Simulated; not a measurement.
# Simulated STM of Cu(110)-(2x1)-Pb, longbridge site

Wanted: filled- and empty-state images of Cu(110)-(2x1)-Pb, longbridge site.

Calculated with an electronic-structure code; plane-wave DFT, PBE, built-in PAW, in the first sound run; inputs show where later runs differ.

### 1. The structure

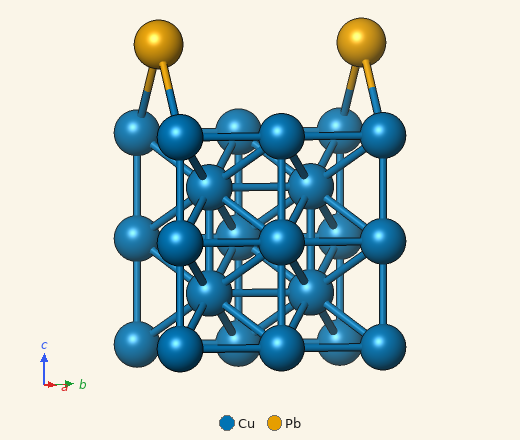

The starting structure, seen from the side, with the c axis up (copper blue, lead orange). Some periodic images of atoms are drawn too.

The cell holds 11 atoms: 10 Cu and 1 Pb. Its edges and angles: a = 3.610 Å, b = 5.105 Å, c = 24.292 Å, α = 90.0°, β = 90.0°, γ = 90.0°. Vacuum lies along c.

### 2. Relaxation

The structure is relaxed first, because levels and dipoles at a surface follow the positions of the outer atoms.

The input, input.yaml:

```yaml
crystal:
  lattice:
    - [3.61, 0.0, 0.0]
    - [0.0, 5.1053109602, 0.0]
    - [0.0, 0.0, 24.2915202365]
  atoms:
    - { symbol: Cu, position: [0.0, 0.0, 0.349916346] }
    - { symbol: Cu, position: [0.0, 0.5, 0.349916346] }
    - { symbol: Cu, position: [0.5, 0.25, 0.4024584565] }
    - { symbol: Cu, position: [0.5, 0.75, 0.4024584565] }
    - { symbol: Cu, position: [0.0, 0.0, 0.455000567] }
    - { symbol: Cu, position: [0.0, 0.5, 0.455000567] }
    - { symbol: Cu, position: [0.5, 0.25, 0.5075426774] }
    - { symbol: Cu, position: [0.5, 0.75, 0.5075426774] }
    - { symbol: Cu, position: [0.0, 0.0, 0.5600847879] }
    - { symbol: Cu, position: [0.0, 0.5, 0.5600847879] }
    - { symbol: Pb, position: [0.5, 0.0, 0.650083654] }
kpoints:
  mp_grid: { grid: [8, 6, 1] }
hamiltonian:
  xc: pbe
scf:
  occupations: { method: fermi_dirac, width: 0.1 }
  convergence: { dr2_threshold: 1.0e-08 }
efield:
  axis: 3
  dipole_correction: true
  ramp_position: 0.97
  ramp_width: 0.06
relax:
  f_tol: 0.015
  max_steps: 90
  constraints: [{ sites: [0, 1, 2, 3] }]
output:
  write_potential: true
  write_density: true
  volumetric_format: npy
```

Launch:

```
$ dft run input.yaml --threads 4 --pin off --max-ram 6144MiB --backend cpu --events-out ev --progress --plain --runs-dir out
```

Numbers of over 12 decimals in the logs are rounded to 6 here.

The program printed:

```text
Engine: dft, aarch64-unknown-linux-gnu
Pseudopotentials: kind: paw
Pseudopotential: Cu, paw, valence charge 19, recommended cutoff 420 eV (normal), Cu.paw
Pseudopotential: Pb, paw, valence charge 14, recommended cutoff 420 eV (normal), Pb.paw
Functional definition: PBE
  parameter kappa = 0.804
  parameter beta = 0.066725
  exchange = pbe_x(kappa = kappa, mu = beta*pi^2/3)
  correlation = pbe_c(beta = beta)
Crystal: 11 atoms, lattice volume = 447.697 Å³
Basis set: ecut = 420 eV, 8725 PW (Γ), exchange–correlation on 50×72×360 points (8 copies of the dense FFT grid, shifted against one another)
Bands: 123, of which v1, the nominal top of the filled ones, is band 102 counted from 1 (101 counted from 0)
Symmetry: 4 space group operations
Space group: Pmm2 (ITA 25), of the structure as read, at distance tolerance 7.6e-5 Å
k-points: 20 of 48
Non-local potential: Cu, projectors of the file, l = 0: 3, l = 1: 2, l = 2: 3, l = 3: 1
Non-local potential: Pb, projectors of the file, l = 0: 2, l = 1: 2, l = 2: 2, l = 3: 2
PAW form: soft (Blöchl's): semilocal exchange-correlation on the pseudo side does not see the compensation charge
PAW one-centre angular grid: Cu, 590 points (default); XC on 64 Gauss nodes
PAW one-centre angular grid: Pb, 590 points (default); XC on 64 Gauss nodes
Initial density: superposition of atomic densities (neutral atoms: chi_scale 0, normalization atom), corrected by the library's trained network
Initial wavefunctions: pseudopotential atomic-orbital guess
Functional: x = pbe(κ = 0.804, μ = 0.219515), c = pbe(β = 0.066725)
SCF iter   1: F=—  HF=-78154.815321 eV  |F-HF|=—  |Δ(HF+E_count)|=         —  Δρ=1.72e-3  dr2=2.60e-2  ethr=1.77e-3  p=0.063 e·Å  D=2.54e-2 V/Å  ΔV_dip=-0.62 eV  dr2_dipole=9.20e-5  V_vac-E_F(+/−)=3.61/4.23 eV  ⟨swp⟩=7.8  Hψ=10570  notcnv=0  defer=98
efield: sawtooth ramp at fractional position 0.9700 (set: `efield.ramp_position`, or a place that a band, a saddle search or an elastic batch's reference lends), width 0.0600; the density the first Hamiltonian is built on has a dipole p = 0.063 e·Å; the dipole correction subtracts the counter field D = 2.54e-2 V/Å, which shifts the + side's vacuum level by -0.62 eV against the − side's; the planar-averaged density in the ramp window peaks in size at 7.9e-6 e/Å³
preconditioner: auto → LDOS  [metal: Δε(μ)=0.049 eV  Ē_g=8.494 eV  σ=0.100 eV  W_gap=0.12  n_scr=110 (ndim 8)  ℏωp=19.5 eV  f_vac=0.607  D(μ)=5.23/eV (n_scr^D=20)  β→1.0]
SCF iter   2: F=—  HF=-78154.838663 eV  |F-HF|=—  |Δ(HF+E_count)|=   2.33e-2  Δρ=3.49e-3  dr2=3.30e-2  ethr=1.27e-5  p=0.063 e·Å  D=2.56e-2 V/Å  ΔV_dip=-0.62 eV  dr2_dipole=7.48e-5  V_vac-E_F(+/−)=3.60/4.22 eV  ⟨swp⟩=3.0  Hψ=5564  notcnv=0  defer=191
SCF iter   3: F=—  HF=-78154.837065 eV  |F-HF|=—  |Δ(HF+E_count)|=   1.60e-3  Δρ=2.88e-3  dr2=2.18e-2  ethr=1.27e-5  p=0.064 e·Å  D=2.60e-2 V/Å  ΔV_dip=-0.63 eV  dr2_dipole=3.60e-4  V_vac-E_F(+/−)=3.60/4.23 eV  ⟨swp⟩=2.0  Hψ=4467  notcnv=0  defer=191
SCF iter   4: F=—  HF=-78154.832417 eV  |F-HF|=—  |Δ(HF+E_count)|=   4.65e-3  Δρ=6.89e-4  dr2=1.34e-3  ethr=1.07e-5  p=0.064 e·Å  D=2.60e-2 V/Å  ΔV_dip=-0.63 eV  dr2_dipole=1.71e-5  V_vac-E_F(+/−)=3.59/4.22 eV  ⟨swp⟩=2.0  Hψ=3150  notcnv=0  defer=191
SCF iter   5: F=—  HF=-78154.832330 eV  |F-HF|=—  |Δ(HF+E_count)|=   8.72e-5  Δρ=5.78e-4  dr2=8.70e-4  ethr=6.57e-7  p=0.065 e·Å  D=2.63e-2 V/Å  ΔV_dip=-0.64 eV  dr2_dipole=3.46e-6  V_vac-E_F(+/−)=3.59/4.22 eV  ⟨swp⟩=2.2  Hψ=4344  notcnv=0  defer=191
SCF iter   6: F=—  HF=-78154.832173 eV  |F-HF|=—  |Δ(HF+E_count)|=   1.56e-4  Δρ=7.18e-5  dr2=1.57e-5  ethr=4.27e-7  p=0.065 e·Å  D=2.63e-2 V/Å  ΔV_dip=-0.64 eV  dr2_dipole=3.81e-8  V_vac-E_F(+/−)=3.59/4.22 eV  ⟨swp⟩=2.0  Hψ=3323  notcnv=0  defer=191
SCF iter   7: F=—  HF=-78154.832206 eV  |F-HF|=—  |Δ(HF+E_count)|=   3.24e-5  Δρ=7.66e-5  dr2=1.70e-5  ethr=7.71e-9  p=0.065 e·Å  D=2.63e-2 V/Å  ΔV_dip=-0.64 eV  dr2_dipole=5.51e-7  V_vac-E_F(+/−)=3.59/4.23 eV  ⟨swp⟩=3.0  Hψ=5038  notcnv=0  defer=185
SCF iter   8: F=—  HF=-78154.832206 eV  |F-HF|=—  |Δ(HF+E_count)|=   1.25e-7  Δρ=2.22e-5  dr2=1.88e-6  ethr=7.71e-9  p=0.065 e·Å  D=2.63e-2 V/Å  ΔV_dip=-0.64 eV  dr2_dipole=8.75e-8  V_vac-E_F(+/−)=3.59/4.23 eV  ⟨swp⟩=2.0  Hψ=3279  notcnv=0  defer=185
SCF iter   9: F=—  HF=-78154.832206 eV  |F-HF|=—  |Δ(HF+E_count)|=   5.54e-7  Δρ=8.58e-6  dr2=2.16e-7  ethr=9.21e-10  p=0.065 e·Å  D=2.64e-2 V/Å  ΔV_dip=-0.64 eV  dr2_dipole=6.24e-9  V_vac-E_F(+/−)=3.59/4.23 eV  ⟨swp⟩=2.0  Hψ=3427  notcnv=0  defer=185
SCF iter  10: F=—  HF=-78154.832206 eV  |F-HF|=—  |Δ(HF+E_count)|=   1.42e-7  Δρ=5.71e-6  dr2=1.08e-7  ethr=1.06e-10  p=0.065 e·Å  D=2.64e-2 V/Å  ΔV_dip=-0.64 eV  dr2_dipole=1.60e-9  V_vac-E_F(+/−)=3.59/4.23 eV  ⟨swp⟩=2.0  Hψ=4259  notcnv=0  defer=183
SCF iter  11: F=—  HF=-78154.832206 eV  |F-HF|=—  |Δ(HF+E_count)|=   6.88e-8  Δρ=2.44e-6  dr2=2.39e-8  ethr=5.30e-11  p=0.065 e·Å  D=2.64e-2 V/Å  ΔV_dip=-0.64 eV  dr2_dipole=2.10e-10  V_vac-E_F(+/−)=3.59/4.23 eV  ⟨swp⟩=2.0  Hψ=3303  notcnv=0  defer=183
SCF iter  12: F=—  HF=-78154.832206 eV  |F-HF|=—  |Δ(HF+E_count)|=   5.02e-8  Δρ=1.98e-6  dr2=1.23e-8  ethr=4.90e-12  p=0.065 e·Å  D=2.64e-2 V/Å  ΔV_dip=-0.64 eV  dr2_dipole=8.23e-11  V_vac-E_F(+/−)=3.59/4.23 eV  ⟨swp⟩=9.2  Hψ=15775  notcnv=0
SCF iter  13: F=-78154.832206 eV  HF=-78154.832206 eV  |F-HF|=3.65e-9  |Δ(HF+E_count)|=   3.93e-9  Δρ=5.49e-7  dr2=1.61e-9  ethr=4.90e-12  p=0.065 e·Å  D=2.64e-2 V/Å  ΔV_dip=-0.64 eV  dr2_dipole=1.21e-10  V_vac-E_F(+/−)=3.59/4.23 eV  ⟨swp⟩=8.2  Hψ=14564  notcnv=0
SCF 1 converged in 13 iterations: F = -78154.832206 eV  dr2 = 1.61e-9
  greatest PAW one-centre occupation: 1.000 electrons in one spin orbital (limit 2), on the Cu atom at site 1 (counted from 0), in its partial waves of l = 0
relax step   1: F+E_penalty+E_count = -78154.83220645 eV  Δ(F+E_penalty+E_count) = +0.000e0 eV  max|allowed force component| = 9.468e-1 eV/Å  Δτ_max = 0.0000 Å  (13 SCF iters, accepted)
Initial density: handed on by an earlier stage of this run
Initial wavefunctions: those handed on with the density
iter 1 solved again at ethr=2.59e-5 eV; its pass at ethr=3.10e-3 eV (dr2=5.28e-2 eV) is discarded
SCF iter   1: F=—  HF=-78155.002265 eV  |F-HF|=—  |Δ(HF+E_count)|=         —  Δρ=2.99e-3  dr2=5.28e-2  ethr=2.59e-5  p=0.065 e·Å  D=2.64e-2 V/Å  ΔV_dip=-0.64 eV  dr2_dipole=1.25e-2  V_vac-E_F(+/−)=3.59/4.23 eV  ⟨swp⟩=2.0  Hψ=10768  notcnv=0  defer=130
[...]
SCF 3 converged in 11 iterations: F = -78155.059789 eV  dr2 = 5.13e-9
relax step   3: F+E_penalty+E_count = -78155.05978920 eV  Δ(F+E_penalty+E_count) = -6.587e-2 eV  max|allowed force component| = 2.926e-1 eV/Å  Δτ_max = 0.1963 Å  (11 SCF iters, accepted)
[...]
relax step   4: F+E_penalty+E_count = -78155.06627439 eV  Δ(F+E_penalty+E_count) = -6.485e-3 eV  max|allowed force component| = 1.263e-1 eV/Å  Δτ_max = 0.0655 Å  (11 SCF iters, accepted)
SCF iter   1: F=—  HF=-78155.070077 eV  |F-HF|=—  |Δ(HF+E_count)|=         —  Δρ=1.04e-3  dr2=2.72e-3  ethr=1.25e-5  p=0.047 e·Å  D=1.92e-2 V/Å  ΔV_dip=-0.47 eV  dr2_dipole=2.53e-4  V_vac-E_F(+/−)=3.70/4.17 eV  ⟨swp⟩=3.1  Hψ=4682  notcnv=0  defer=196
efield: sawtooth ramp at fractional position 0.9700 (set: `efield.ramp_position`, or a place that a band, a saddle search or an elastic batch's reference lends), width 0.0600; the density the first Hamiltonian is built on has a dipole p = 0.047 e·Å; the dipole correction subtracts the counter field D = 1.92e-2 V/Å, which shifts the + side's vacuum level by -0.47 eV against the − side's; the planar-averaged density in the ramp window peaks in size at 3.1e-6 e/Å³
preconditioner: auto → LDOS  [metal: Δε(μ)=0.032 eV  Ē_g=8.644 eV  σ=0.100 eV  W_gap=0.08  n_scr=110 (ndim 8)  ℏωp=19.5 eV  f_vac=0.618  D(μ)=3.94/eV (n_scr^D=14)  β→1.0]
SCF iter   2: F=—  HF=-78155.069172 eV  |F-HF|=—  |Δ(HF+E_count)|=   9.05e-4  Δρ=4.98e-4  dr2=8.88e-4  ethr=1.33e-6  p=0.049 e·Å  D=1.99e-2 V/Å  ΔV_dip=-0.48 eV  dr2_dipole=3.04e-5  V_vac-E_F(+/−)=3.70/4.18 eV  ⟨swp⟩=2.0  Hψ=4719  notcnv=0  defer=190
SCF iter   3: F=—  HF=-78155.069188 eV  |F-HF|=—  |Δ(HF+E_count)|=   1.63e-5  Δρ=6.50e-4  dr2=1.12e-3  ethr=4.35e-7  p=0.048 e·Å  D=1.96e-2 V/Å  ΔV_dip=-0.48 eV  dr2_dipole=3.15e-6  V_vac-E_F(+/−)=3.70/4.17 eV  ⟨swp⟩=2.0  Hψ=4356  notcnv=0  defer=190
SCF iter   4: F=—  HF=-78155.068988 eV  |F-HF|=—  |Δ(HF+E_count)|=   2.00e-4  Δρ=1.85e-4  dr2=9.67e-5  ethr=4.35e-7  p=0.048 e·Å  D=1.96e-2 V/Å  ΔV_dip=-0.47 eV  dr2_dipole=1.17e-6  V_vac-E_F(+/−)=3.70/4.17 eV  ⟨swp⟩=2.0  Hψ=3226  notcnv=0  defer=190
SCF iter   5: F=—  HF=-78155.068957 eV  |F-HF|=—  |Δ(HF+E_count)|=   3.13e-5  Δρ=8.88e-5  dr2=2.07e-5  ethr=4.74e-8  p=0.048 e·Å  D=1.96e-2 V/Å  ΔV_dip=-0.48 eV  dr2_dipole=9.65e-13  V_vac-E_F(+/−)=3.70/4.17 eV  ⟨swp⟩=2.0  Hψ=3686  notcnv=0  defer=190
SCF iter   6: F=—  HF=-78155.068948 eV  |F-HF|=—  |Δ(HF+E_count)|=   8.78e-6  Δρ=1.76e-5  dr2=7.61e-7  ethr=1.01e-8  p=0.048 e·Å  D=1.96e-2 V/Å  ΔV_dip=-0.48 eV  dr2_dipole=1.66e-12  V_vac-E_F(+/−)=3.70/4.17 eV  ⟨swp⟩=2.0  Hψ=3309  notcnv=0  defer=190
SCF iter   7: F=—  HF=-78155.068966 eV  |F-HF|=—  |Δ(HF+E_count)|=   1.77e-5  Δρ=1.12e-5  dr2=3.76e-7  ethr=3.73e-10  p=0.048 e·Å  D=1.96e-2 V/Å  ΔV_dip=-0.48 eV  dr2_dipole=5.43e-9  V_vac-E_F(+/−)=3.70/4.17 eV  ⟨swp⟩=2.8  Hψ=4490  notcnv=0  defer=190
SCF iter   8: F=—  HF=-78155.068966 eV  |F-HF|=—  |Δ(HF+E_count)|=   1.40e-7  Δρ=5.12e-6  dr2=8.28e-8  ethr=1.84e-10  p=0.048 e·Å  D=1.96e-2 V/Å  ΔV_dip=-0.48 eV  dr2_dipole=2.78e-10  V_vac-E_F(+/−)=3.70/4.17 eV  ⟨swp⟩=2.0  Hψ=3319  notcnv=0  defer=190
SCF iter   9: F=-78155.068966 eV  HF=-78155.068966 eV  |F-HF|=1.98e-8  |Δ(HF+E_count)|=   1.99e-8  Δρ=1.51e-6  dr2=8.20e-9  ethr=4.90e-12  p=0.048 e·Å  D=1.96e-2 V/Å  ΔV_dip=-0.48 eV  dr2_dipole=8.48e-13  V_vac-E_F(+/−)=3.70/4.17 eV  ⟨swp⟩=8.0  Hψ=17015  notcnv=0
SCF 5 converged in 9 iterations: F = -78155.068966 eV  dr2 = 8.20e-9
relax step   5: F+E_penalty+E_count = -78155.06896614 eV  Δ(F+E_penalty+E_count) = -2.692e-3 eV  max|allowed force component| = 5.750e-3 eV/Å  Δτ_max = 0.0151 Å  (9 SCF iters, accepted)
NSCF: frozen V_eff on 20 k-points
the band table was solved once a step of the walk had ended and its energy, with any forces and stress, was formed, with the checks that follow a solve (13089 applications of the Hamiltonian). They found nothing against the state; the energy, forces and stress were not computed again (output.eigenvalues in the input reference)
WARN: The output density's exchange-correlation potential varies sharply where the density is thin. Do not read a vacuum level from v_tot or v_xc, or from such a field of the output density. On a cell that repeats whose density bears no net charge and no dipole along the vacuum's axis use v_es (v_loc + v_h of the components); under efield.dipole_correction with no amplitude use v_es + v_field, which holds any externa [...]
SCF converged after 9 iterations
Free energy (F): -78155.068966 eV
Harris-Foulkes:  -78155.068966 eV  (|F-HF|=1.98e-8)
Internal energy: -78154.939434 eV  (E = F + TS)
E sigma→0 (E₀):  -78155.004200 eV
Entropy (-TS):   -0.129532 eV (-11.776 meV/atom)
Fermi energy:    2.557598 eV
Dipole field:    D = 0.019592 V/Å  (p = 0.048474 e·Å, saw-weighted, corrected)
Work function:   Φ+ = 3.6979 eV   Φ− = 4.1738 eV
Levels:          The Fermi level and band energies are counted from a zero that moves with the ramp; work functions are not
--- Per-component energies (eV) ---
  E_band       = -6421.103413
  E_kinetic    = 3284.473395
  E_local      = -456224.960282  (includes V_loc(G=0)·N_el)
  E_nonlocal   = 4263.773420
  E_hartree    = 224206.063987
  E_xc         = -1108.718918
  E_vxc        = -1277.677426  (∫ρ·V_xc dr)
  E_paw        = -27049.914426  (= ΣΔE_a)
  E_vpaw       = -4882.021202  (= ΣTr[D̂ρ^β])
  E_aug_tail   = 0.002786  (compensation charges beyond the density's cutoff)
  E_efield     = 0.000475  (sawtooth field / dipole correction)
  E_vefield    = 3.197197  (∫n·V_field dr)
  E_ewald      = 174474.340128
  E_smearing   = -0.129532  (= −TS)
  E_closure    = 0.000000  (closes the sum)
  Σ components = -78155.068966   (vs F -78155.068966, Δ=0.00e0)
--- Forces (eV/Å), atoms counted from 1 ---
  atom   1  Cu     0.00000000     0.00000000     0.25324406
  atom   2  Cu     0.00000000     0.00000000     0.39664823
  atom   3  Cu    -0.00000000     0.08045659    -0.32792256
  atom   4  Cu    -0.00000000    -0.08045659    -0.32792256
  atom   5  Cu    -0.00000000     0.00000000    -0.00078876
  atom   6  Cu     0.00000000     0.00000000     0.00575046
  atom   7  Cu    -0.00000000     0.00227983     0.00082076
  atom   8  Cu     0.00000000    -0.00227983     0.00082076
  atom   9  Cu     0.00000000     0.00000000     0.00425270
  atom  10  Cu    -0.00000000     0.00000000    -0.00183302
  atom  11  Pb    -0.00000000     0.00000000    -0.00303657
  max |Σ_I F_I| component: 3.35e-5 eV/Å
--- Band table (eV; the first three rows and the last of 20) ---
  k-point 0: bands = [... 98 lower, 1.2641, 2.0288, 2.4660, 2.6517, 2.8146, 3.0867, 3.8835, 4.3248, ... 17 higher]
  k-point 1: bands = [... 98 lower, 1.2459, 1.3874, 1.5609, 2.4859, 2.8956, 3.9627, 4.4367, 4.8170, ... 17 higher]
  k-point 2: bands = [... 98 lower, 1.0683, 1.0926, 1.3256, 1.7405, 3.0068, 3.7948, 5.3905, 5.9359, ... 17 higher]
  k-point 19: bands = [... 98 lower, 1.3994, 1.4438, 1.6374, 2.2371, 2.4700, 2.5674, 2.7306, 3.7967, ... 17 higher]
--- Relaxed structure (5 steps of the walk, 5 accepted, 0 SCFs on fresh bases) ---
  F+E_penalty+E_count = -78155.06896614 eV   max|allowed force component| = 5.750e-3 eV/Å
  atoms:
    - { symbol: Cu, position: [0.0, 0.0, 0.349916] }
    - { symbol: Cu, position: [0.0, 0.5, 0.349916] }
    - { symbol: Cu, position: [0.5, 0.25, 0.402458] }
    - { symbol: Cu, position: [0.5, 0.750000, 0.402458] }
    - { symbol: Cu, position: [-2.4359027140733836e-18, 0.0, 0.452827] }
    - { symbol: Cu, position: [8.814968847258802e-19, 0.5, 0.455787] }
    - { symbol: Cu, position: [0.5, 0.254127, 0.508903] }
    - { symbol: Cu, position: [0.5, 0.745873, 0.508903] }
    - { symbol: Cu, position: [-7.216183389093487e-18, 0.0, 0.553645] }
    - { symbol: Cu, position: [3.969798963711245e-18, 0.5, 0.563627] }
    - { symbol: Pb, position: [0.5, 0.0, 0.633127] }
```

Wall time 3.2 min (4 threads of Arm Neoverse V2, shared host); peak memory 1.8 GiB; 13 min of CPU time.

The steps of the relaxation:

```
step  energy less that of the first step (eV)  largest force component (eV/Å)
   1                                   0.0000                          0.9468
   2                                  -0.1617                          0.5138
   3                                  -0.2276                          0.2926
   4                                  -0.2341                          0.1263
   5                                  -0.2368                          0.0057
```

Forces are held to the 4 operations that the run works with; a distortion that breaks them can't arise in this run.

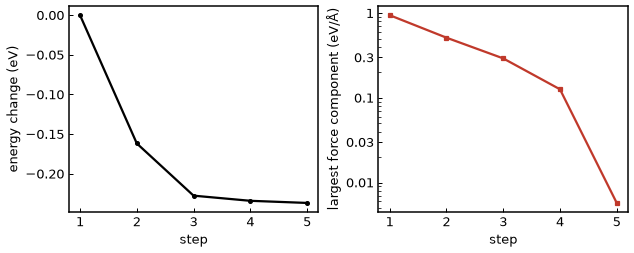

Energy and largest force along the relaxation.

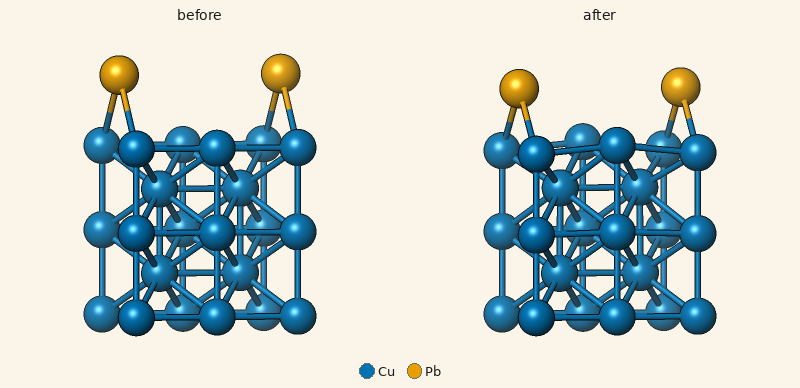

Before and after, at one scale.

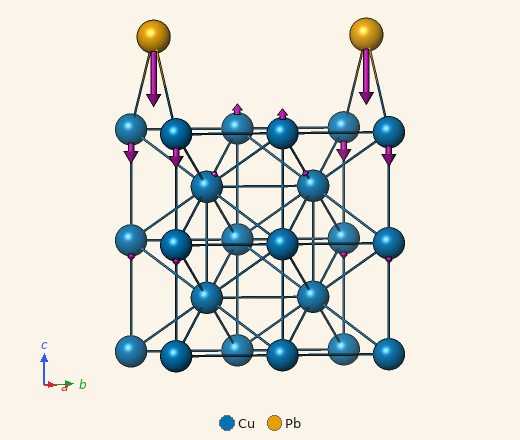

Displacements in the relaxation, exaggerated; the longest in the cell stands for 0.41 Å. Some periodic images of atoms are drawn too.

The atoms that moved most (Å):

```
atom     dx      dy      dz  length
Pb11  0.000   0.000  -0.412   0.412
 Cu9  0.000   0.000  -0.156   0.156
Cu10  0.000   0.000   0.086   0.086
 Cu5  0.000   0.000  -0.053   0.053
 Cu8  0.000  -0.021   0.033   0.039
 Cu7  0.000   0.021   0.033   0.039
 Cu6  0.000   0.000   0.019   0.019
```

This step gave:

```
energy at zero smearing        : -78155.0042 eV
work function, upper face      : 3.698 eV
work function, lower face      : 4.174 eV
dipole along the normal        : 0.04847 e·Å
step between the vacuum levels : -0.4759 eV
```

The relaxation took 5 steps and lowered the energy by 0.24 eV; the largest force on the free atoms ends at 0.0057 eV/Å.

The work function of the upper face is 3.70 eV.

(Continued in part 2 of 2.)

[Logs are printed without paths, hosts, clocks, repeated set-up lines and the standing remarks that a program may print on its own settings, such as how far it seeks lower states.]

[Hosts, paths, dates, database ids (printed as entryN), source tags and the programs' standing remarks are cut or masked in the printed files.]
